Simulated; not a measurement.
# Alloy of KMgF3 and KZnF3 (2 of 8 Mg sites exchanged), 40 atoms

Aim: relax the alloy cell and compare the gap by PBEsol and HSE06.

All numbers are computed with an electronic-structure code (PAW, plane waves).

## Step 1: Starting point

40 atoms (8 K, 6 Mg, 2 Zn, 24 F); a = 8.013 Å, b = 8.013 Å, c = 8.013 Å, α = 90.00°, β = 90.00°, γ = 90.00°. All atoms were shaken off their sites by about 0.02 Å along each axis.

The runs, in order: (2) PBEsol cell relaxation at the single k point (¼, ¼, ¼), on 7 threads of Arm Neoverse-V2; (3) HSE06 single point at the single k point (¼, ¼, ¼), on 7 threads of Arm Neoverse-V2.

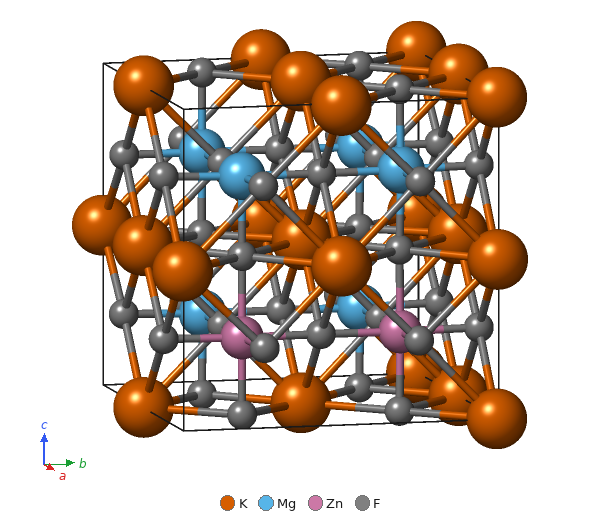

Start, viewed slightly off an axis; potassium orange, magnesium blue, zinc pink, fluorine grey. Atoms on faces are repeated.

## Step 2: PBEsol relaxation of the cell and the positions

Input file in.yaml:

```yaml
crystal:
  lattice:
    - [8.013039, 0.000000, 0.000000]
    - [0.000000, 8.013039, 0.000000]
    - [0.000000, 0.000000, 8.013039]
  atoms:
    - { symbol: K, position: [0.997876, 0.994099, 0.001105] }
    - { symbol: K, position: [0.998568, 0.996914, 0.496622] }
    - { symbol: K, position: [0.004220, 0.499286, 0.993937] }
    - { symbol: K, position: [0.000301, 0.501387, 0.494054] }
    - { symbol: K, position: [0.499791, 0.000533, 0.001660] }
    - { symbol: K, position: [0.497424, 0.998925, 0.504565] }
    - { symbol: K, position: [0.501383, 0.499447, 0.997911] }
    - { symbol: K, position: [0.496873, 0.503821, 0.504157] }
    - { symbol: Mg, position: [0.248263, 0.251349, 0.249111] }
    - { symbol: Mg, position: [0.248668, 0.249648, 0.750655] }
    - { symbol: Mg, position: [0.250878, 0.751447, 0.248952] }
    - { symbol: Mg, position: [0.254288, 0.750395, 0.748845] }
    - { symbol: Mg, position: [0.748200, 0.248257, 0.747094] }
    - { symbol: Mg, position: [0.749109, 0.753443, 0.748758] }
    - { symbol: Zn, position: [0.754566, 0.247550, 0.246277] }
    - { symbol: Zn, position: [0.749213, 0.751188, 0.245823] }
    - { symbol: F, position: [0.251476, 0.248863, 0.997926] }
    - { symbol: F, position: [0.248813, 0.248415, 0.495778] }
    - { symbol: F, position: [0.252252, 0.747700, 0.001007] }
    - { symbol: F, position: [0.250867, 0.748613, 0.496296] }
    - { symbol: F, position: [0.745475, 0.250320, 0.005050] }
    - { symbol: F, position: [0.746672, 0.250316, 0.498211] }
    - { symbol: F, position: [0.748094, 0.749249, 0.999038] }
    - { symbol: F, position: [0.749235, 0.748822, 0.500605] }
    - { symbol: F, position: [0.999282, 0.257458, 0.248180] }
    - { symbol: F, position: [0.996248, 0.253723, 0.750761] }
    - { symbol: F, position: [0.998197, 0.747715, 0.253531] }
    - { symbol: F, position: [0.997052, 0.751704, 0.748062] }
    - { symbol: F, position: [0.498063, 0.250183, 0.248580] }
    - { symbol: F, position: [0.498183, 0.250269, 0.753175] }
    - { symbol: F, position: [0.499709, 0.750908, 0.253169] }
    - { symbol: F, position: [0.497090, 0.747497, 0.750951] }
    - { symbol: F, position: [0.249455, 0.001233, 0.256302] }
    - { symbol: F, position: [0.248902, 0.002975, 0.750584] }
    - { symbol: F, position: [0.248060, 0.499421, 0.249772] }
    - { symbol: F, position: [0.251640, 0.493867, 0.750674] }
    - { symbol: F, position: [0.750883, 0.999935, 0.250029] }
    - { symbol: F, position: [0.746829, 0.000792, 0.754470] }
    - { symbol: F, position: [0.749424, 0.499054, 0.247245] }
    - { symbol: F, position: [0.747611, 0.501048, 0.746222] }
  symmetry: { detect: false }
kpoints:
  mp_grid: { grid: [1, 1, 1], shift: [0.25, 0.25, 0.25] }
hamiltonian:
  xc: pbesol
scf:
  occupations: { method: fermi_dirac, width: 0.01 }
relax:
  f_tol: 0.03
  max_steps: 80
  escape_saddle: false
  adjacent_minimum: "off"
  cell: { fix: [shape] }
output:
  forces: true
  eigenvalues: true
  populations: true
```

Command:

```console
dft run in.yaml --threads 7 --pin off --max-ram 13300MiB --runs-dir r --events-out ev --progress --plain
```

The log of this run was not kept. Its report gave:

| item | value |
| --- | --- |
| plane waves | 10059 |
| k points | 1 |
| bands | 202 |
| electrons | 324 |
| SCF iterations of the last step | 7 |
| free energy (eV) | -49430.2222 |
| E at zero smearing (eV) | -49430.2222 |
| Fermi energy (eV) | 6.601 |
| largest force (eV/Å) | 0.011 on atom 8 |
| pressure (GPa) | 0.01 |

It took 19 s on 7 threads of Arm Neoverse-V2, shared host; peak memory 1.1 GiB.

Step by step (solves on a freshly chosen basis count as rows, and their energies jump a little):

| accepted step | energy change (eV) | largest force component (eV/Å) | SCF cycles | pressure (GPa) |
| --- | --- | --- | --- | --- |
| 1 | 0.000 | 1.093 | 9 | 0.32 |
| 2 | -0.096 | 0.613 | 7 | 0.15 |
| 3 | -0.213 | 0.010 | 7 | 0.01 |
| 4 | -0.213 | 0.010 | 7 | 0.01 |

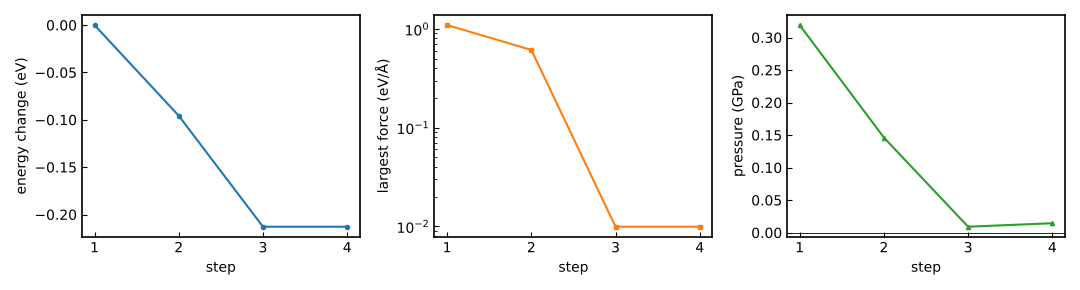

Energy, largest force component and pressure along the relaxation.

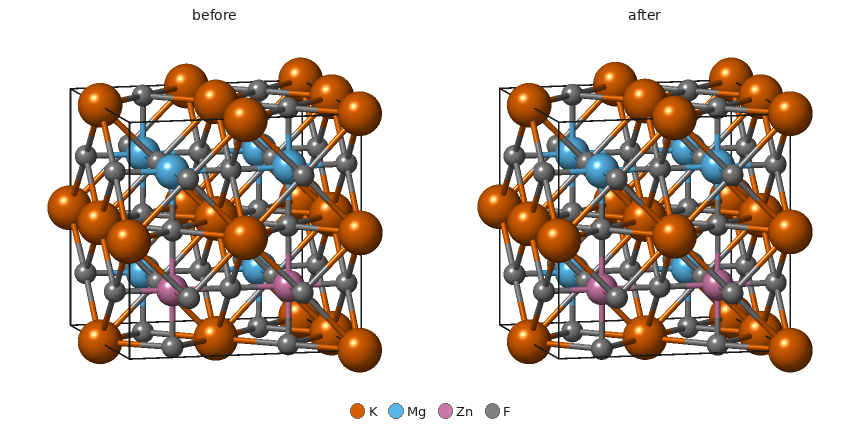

The cell before and after the relaxation.

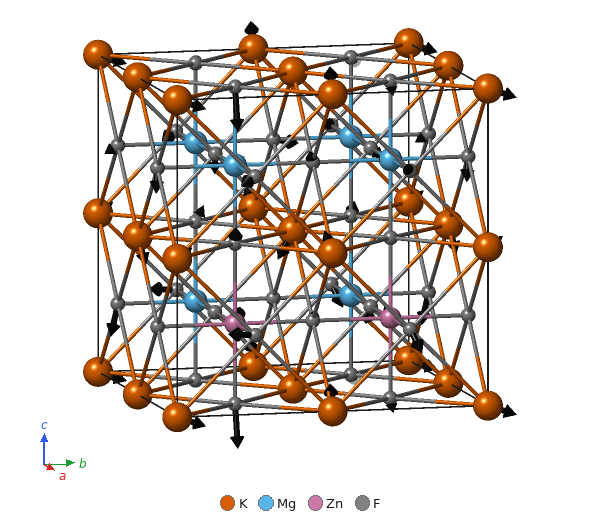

The relaxed cell; black arrows show the larger shifts of the atoms, drawn 15 times longer.

|  | before | after | change |
| --- | --- | --- | --- |
| a (Å) | 8.013 | 8.015 | +0.02 % |
| b (Å) | 8.013 | 8.015 | +0.02 % |
| c (Å) | 8.013 | 8.015 | +0.02 % |
| volume (Å³/atom) | 12.863 | 12.871 | +0.07 % |

Bond lengths by pair after relaxation (within a distance cut, which drops stretched bonds):

| pair | count | mean (Å) | spread (Å) | least | most |
| --- | --- | --- | --- | --- | --- |
| F–K | 96 | 2.834 | 0.003 | 2.821 | 2.841 |
| F–Mg | 36 | 1.998 | 0.010 | 1.979 | 2.005 |
| F–Zn | 12 | 2.020 | 0.011 | 2.004 | 2.029 |

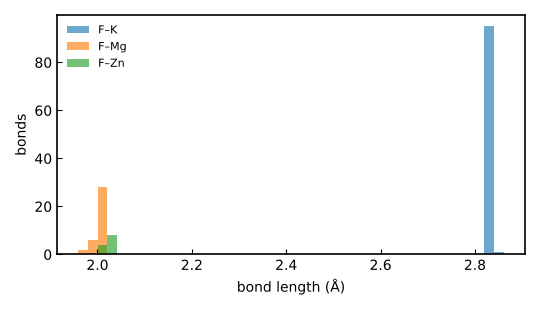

Spread of the bond lengths.

Top filled level 3.467 eV, lowest empty level 9.735 eV: 6.27 eV apart at the single k point (¼, ¼, ¼).

## Step 3: HSE06 on the final geometry

Input file in.yaml:

```yaml
crystal:
  lattice:
    - [8.014854, 0.000000, 0.000000]
    - [0.000000, 8.014854, 0.000000]
    - [0.000000, 0.000000, 8.014854]
  atoms:
    - { symbol: K, position: [0.999093, 0.999969, 0.999712] }
    - { symbol: K, position: [0.999084, 0.999987, 0.499528] }
    - { symbol: K, position: [0.999064, 0.500001, 0.999660] }
    - { symbol: K, position: [0.998833, 0.499964, 0.499288] }
    - { symbol: K, position: [0.499462, 0.000063, 0.000027] }
    - { symbol: K, position: [0.499543, 0.000118, 0.499207] }
    - { symbol: K, position: [0.499507, 0.499844, 0.999899] }
    - { symbol: K, position: [0.499717, 0.499793, 0.499143] }
    - { symbol: Mg, position: [0.249243, 0.249992, 0.249660] }
    - { symbol: Mg, position: [0.249277, 0.249941, 0.749580] }
    - { symbol: Mg, position: [0.249230, 0.749924, 0.249651] }
    - { symbol: Mg, position: [0.249290, 0.749917, 0.749596] }
    - { symbol: Mg, position: [0.749227, 0.249942, 0.749581] }
    - { symbol: Mg, position: [0.749154, 0.749911, 0.749542] }
    - { symbol: Zn, position: [0.749336, 0.249970, 0.249515] }
    - { symbol: Zn, position: [0.749312, 0.749975, 0.249538] }
    - { symbol: F, position: [0.249272, 0.249729, 0.999520] }
    - { symbol: F, position: [0.249043, 0.250103, 0.499816] }
    - { symbol: F, position: [0.249285, 0.750121, 0.999490] }
    - { symbol: F, position: [0.249259, 0.749779, 0.499795] }
    - { symbol: F, position: [0.748926, 0.250015, 0.996616] }
    - { symbol: F, position: [0.749288, 0.249832, 0.502620] }
    - { symbol: F, position: [0.749182, 0.749573, 0.996643] }
    - { symbol: F, position: [0.749336, 0.750302, 0.502598] }
    - { symbol: F, position: [0.002157, 0.250807, 0.249614] }
    - { symbol: F, position: [0.999365, 0.249877, 0.749802] }
    - { symbol: F, position: [0.002213, 0.749235, 0.249642] }
    - { symbol: F, position: [0.999340, 0.750047, 0.749691] }
    - { symbol: F, position: [0.496253, 0.249209, 0.249720] }
    - { symbol: F, position: [0.499012, 0.249906, 0.749518] }
    - { symbol: F, position: [0.496245, 0.750669, 0.249606] }
    - { symbol: F, position: [0.499152, 0.749763, 0.749597] }
    - { symbol: F, position: [0.248439, 0.999968, 0.249861] }
    - { symbol: F, position: [0.249337, 0.999906, 0.749518] }
    - { symbol: F, position: [0.249776, 0.499936, 0.249512] }
    - { symbol: F, position: [0.249198, 0.499929, 0.749912] }
    - { symbol: F, position: [0.750015, 0.999960, 0.249533] }
    - { symbol: F, position: [0.749071, 0.999914, 0.749924] }
    - { symbol: F, position: [0.748364, 0.499960, 0.250035] }
    - { symbol: F, position: [0.749234, 0.499918, 0.749433] }
  symmetry: { detect: false }
kpoints:
  mp_grid: { grid: [1, 1, 1], shift: [0.25, 0.25, 0.25] }
hamiltonian:
  xc: hse06
scf:
  occupations: { method: fermi_dirac, width: 0.01 }
output:
  forces: true
  eigenvalues: true
  populations: true
  eigenstates: { kpoints: [[0.25, 0.25, 0.25]], e_range: [-6.0, 6.0], localisation: true }
```

Command:

```console
dft run in.yaml --threads 7 --pin off --max-ram 13300MiB --runs-dir r --events-out ev --progress --plain
```

The log of this run was not kept. Its report gave:

| item | value |
| --- | --- |
| plane waves | 10059 |
| k points | 1 |
| bands | 202 |
| electrons | 324 |
| SCF iterations | 13 |
| outer exchange loops | 2 |
| free energy (eV) | -49947.0730 |
| E at zero smearing (eV) | -49947.0730 |
| Fermi energy (eV) | 6.191 |
| largest force (eV/Å) | 0.092 on atom 25 |

Wall time 70 s (7 threads of Arm Neoverse-V2, shared host); peak memory 2.3 GiB.

Top filled level 1.719 eV, lowest empty level 10.662 eV: 8.94 eV apart at the single k point (¼, ¼, ¼).

The states next to the gap (eigenstates.tsv), from the top filled level:

| level (eV) | spin | filling | atoms sharing it | main element | its share | largest atom |
| --- | --- | --- | --- | --- | --- | --- |
| -0.45 | both | 2.00 | 12.7 | F | 0.71 | Zn15 (0.16) |
| -0.44 | both | 2.00 | 13.2 | F | 0.71 | Zn16 (0.16) |
| 0.00 | both | 2.00 | 7.4 | F | 0.63 | F37 (0.18) |
| 8.94 | both | 0.00 | 20.4 | F | 0.57 | Zn15 (0.12) |

Forces by HSE06 reach 0.09 eV/Å at most on these atoms (on F25).

## Step 4: Results

```
             level                  time  top filled to lowest empty (eV)
PBEsol, relaxation  19 s (7 CPU threads)                             6.27
             HSE06  70 s (7 CPU threads)                             8.94
```

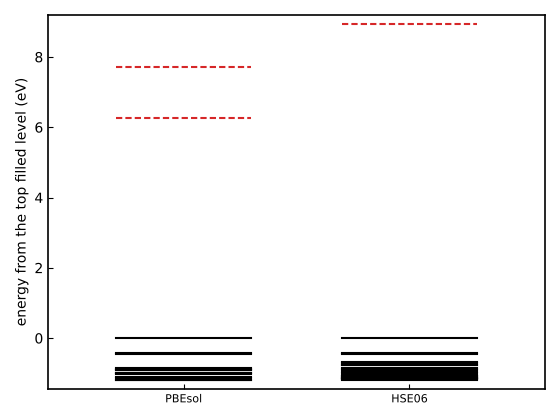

Levels near the gap by PBEsol, HSE06: filled black, empty red and dashed.

```
     quantity                                                                      value
   relaxation                                           4 recorded steps, 0.21 eV gained
largest shift                                                               0.08 Å (F21)
 relaxed cell  a = 8.015 Å, b = 8.015 Å, c = 8.015 Å, α = 90.00°, β = 90.00°, γ = 90.00°
   mean bonds                                        F–K 2.834, F–Mg 1.998, F–Zn 2.020 Å
```

**Reading.** The relaxation lowers the energy by 0.21 eV; the largest shift is 0.08 Å (F21), while the volume changes by +0.1 %. The mean lengths of the listed bonds run from F–Mg 2.00 Å to F–K 2.83 Å. At the same k points, PBEsol gives a spacing 2.68 eV smaller than the 8.94 eV of HSE06. With one k point the spacing samples only the states that fold onto it, so it can exceed the gap over the zone.
